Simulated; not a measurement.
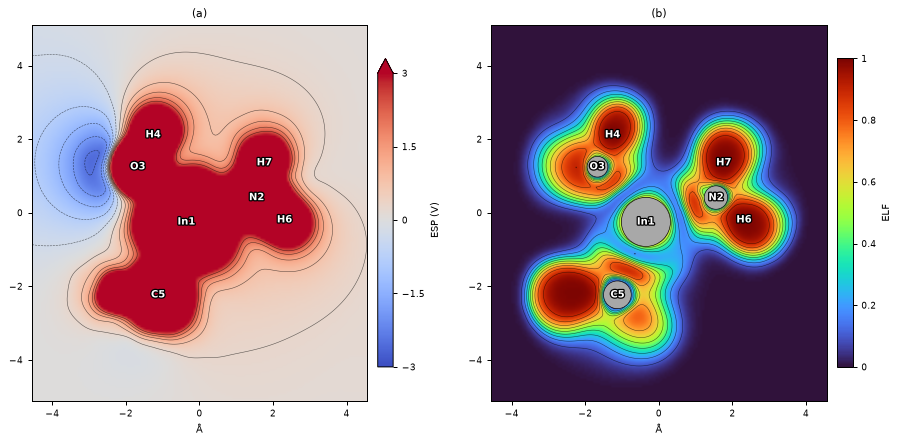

*CH₆InNO. (a) molecular electrostatic potential; (b) ELF on the plane of atoms O3, In1 and C5. Grey discs cover the atomic cores in the ELF map.*

The reactant side of a reaction path; geometry: PBE0-D4/def2-TZVP; core potentials replace the inner electrons of In.

Method: RKS PBE0-D4/def2-TZVPP.

The calculation's input:

```
crystal:
  periodic: [false, false, false]
  atoms:
    - {symbol: In, position_ang: [0.056996, -0.235451, -0.161656]}
    - {symbol: N, position_ang: [1.513362, -0.791125, 1.125142]}
    - {symbol: O, position_ang: [-0.158234, -1.540713, -1.657483]}
    - {symbol: H, position_ang: [0.461730, -2.271857, -1.621474]}
    - {symbol: C, position_ang: [-1.327538, 1.378062, -0.065432]}
    - {symbol: H, position_ang: [1.916459, -0.103253, 1.743165]}
    - {symbol: H, position_ang: [2.237852, -1.413003, 0.798586]}
    - {symbol: H, position_ang: [-2.194778, 1.140108, -0.680068]}
    - {symbol: H, position_ang: [-1.643343, 1.548338, 0.963641]}
    - {symbol: H, position_ang: [-0.862405, 2.288695, -0.444419]}
basis:
  gaussian: {orbitals: def2-TZVPP}
hamiltonian: {xc: pbe0, dispersion: d4}
output: {orbitals: {seedname: orbitals}}
```

Launched as:

```sh
dft run in.yaml --threads 4 --pin off --events-out ev --progress --plain --max-ram 9574MiB
```

### Read the bonding off the picture.

- The section cuts through In, N, O, H and C sites.
- In–O (2.00 Å): the ELF peaks at about 0.85 in the valence shell of O, 0.6 Å from its nucleus, and drops to about 0.15 between the two atoms.
- In–N (2.02 Å): the ELF peaks at about 0.85 in the valence shell of N, 0.6 Å from its nucleus, and drops to about 0.15 between the two atoms.
- C–In (2.13 Å): the ELF peaks at about 0.90 in the valence shell of C, 0.7 Å from its nucleus, and drops to about 0.20 between the two atoms.
- O–H (0.96 Å): the ELF climbs to about 1 towards the hydrogen, as it does in any bond to H; an ordinary covalent bond to hydrogen.
- N–H (1.01 Å): the ELF climbs to about 1 towards the hydrogen; a covalent bond by its length.
- The ELF also peaks beside O3, away from the bonds: lone-pair regions.
- Outside the dense part of the molecule the potential is most negative (−2.6 V) near O3.

Time and hardware: a run of the PBE0-D4/def2-TZVPP calculation behind this (10 atoms in its input) took 2.3 s (wall time) on 4 threads of Arm Neoverse V1. The host was shared with other jobs. The program was a development build.
